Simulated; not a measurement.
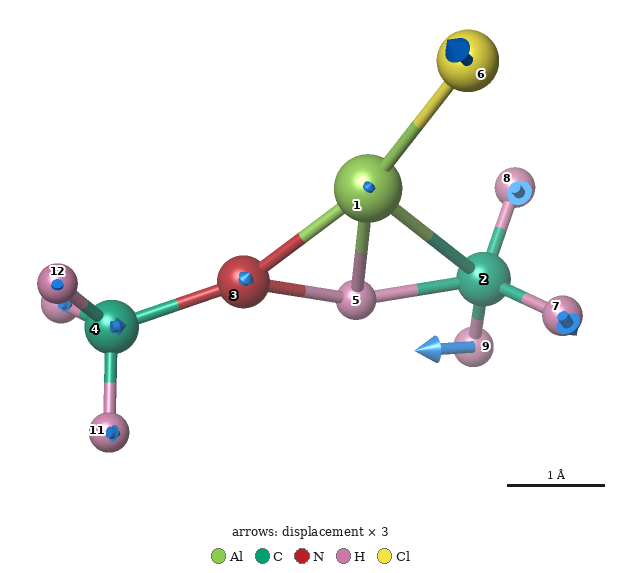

This is a constrained relaxation of C2H7AlClN. The starting structure is drawn; blue arrows show the displacements, 3 times their true length. The two geometries are superimposed by the best rigid fit.

A ball-and-stick model, seen from a free direction.

The reaction that was planned forms C2–H5 and breaks Al1–C2, N3–H5 (atoms numbered from 1 in input order).

Computed with an electronic-structure code, RKS PBE0-D4/def2-SVP. Set-up: held fixed: the distance between atoms 2 (C) and 5 (H), the distance between atoms 1 (Al) and 2 (C), the distance between atoms 3 (N) and 5 (H), counting from 1; force threshold 0.04 eV/Å; at most 150 steps.

Which element moves most?

Answer. Hydrogen: up to 0.22 Å, against 0.16 Å for chlorine.

What did the optimiser do to the structure, and how much energy did it gain?

Answer. After 4 geometry steps the energy has fallen by 0.112 eV. Largest force component left free by the constraints: 1.2 eV/Å at the start, 0.025 eV/Å at the end. The largest move after the best rigid fit is that of an H atom, 0.22 Å. Largest moves by element: H 0.22 Å, Cl 0.16 Å, C 0.05 Å, N 0.05 Å, Al 0.03 Å. Near-neighbour distances that change, for instance: Al–Cl 2.036 → 2.095 Å, Al–N 1.718 → 1.698 Å, C–N 1.439 → 1.421 Å, C–H 1.091 → 1.105 Å. Bond angles that change, for instance: H–C–H 90.0° → 78.0°, Al–C–H 141.5° → 129.8°, Al–C–H 96.0° → 102.7°.

Time and hardware: the PBE0-D4/def2-SVP run behind this (12 atoms in its input) needed 7 s on 8 threads of Arm Neoverse V1. The command was `dft run in.yaml --threads 8 --pin off --events-out ev --progress --plain --max-ram 19148MiB`. The host was shared with other jobs. The program was a development build.
